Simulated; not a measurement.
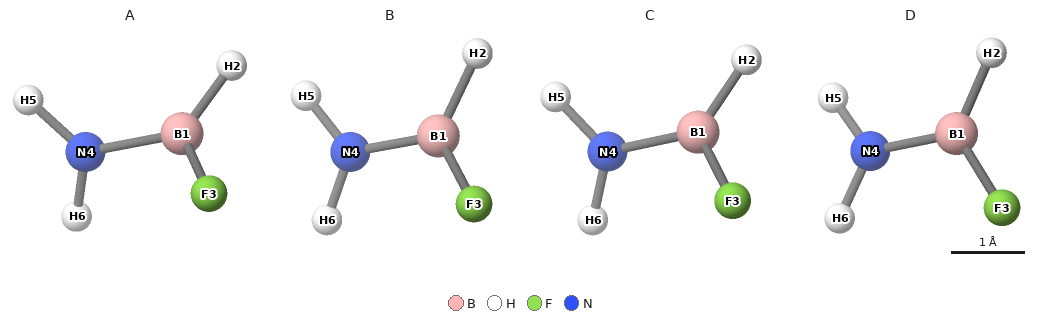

4 geometries from one relaxation of BNH3F, in shuffled order. Style: ball-and-stick. Shown at a tilt.

The run prepares the start of a later molecular dynamics calculation, from a guessed geometry.

Level of theory: RKS B3LYP-D4/def2-SVP. Settings: no spin polarisation; force threshold 0.02 eV/Å; at most 40 steps.

### Put them in the order of the run, from the start to the converged end.

A, C, B, D. They are steps 0, 1, 2, 6, at +27.3 kcal/mol, +13.3 kcal/mol, +5.80 kcal/mol relative to the last. The largest moves after the best rigid fit, 0.59 Å, are those of H5 and H6. Largest moves by element: H 0.59 Å, F 0.47 Å, B 0.08 Å, N 0.08 Å. Among the contacts that change: B1–N4 1.550 → 1.394 Å, N4–H5 1.060 → 1.012 Å, B1–F3 1.320 → 1.340 Å, B1–H2 1.190 → 1.207 Å. Among the angles between lasting bonds that change: H5–N4–H6 120.0° → 114.5°, B1–N4–H5 120.0° → 122.7°. Among other motions, groups turn about B1–N4 by about 65°. The energy falls by 27.3 kcal/mol in 6 geometry steps. The largest force component goes from 3.2 to 0.0053 eV/Å.

Timing: the B3LYP-D4/def2-SVP relaxation behind this (6 atoms in its input) took 8.5 s on one thread of Arm Neoverse V2, with a peak memory of 0.12 GiB. Launch command: `dft run input.yaml --threads 1 --pin off --max-ram 2048MiB --backend cpu --events-out ev --progress --plain --runs-dir out`. The host was shared with other jobs. The program was a development build.
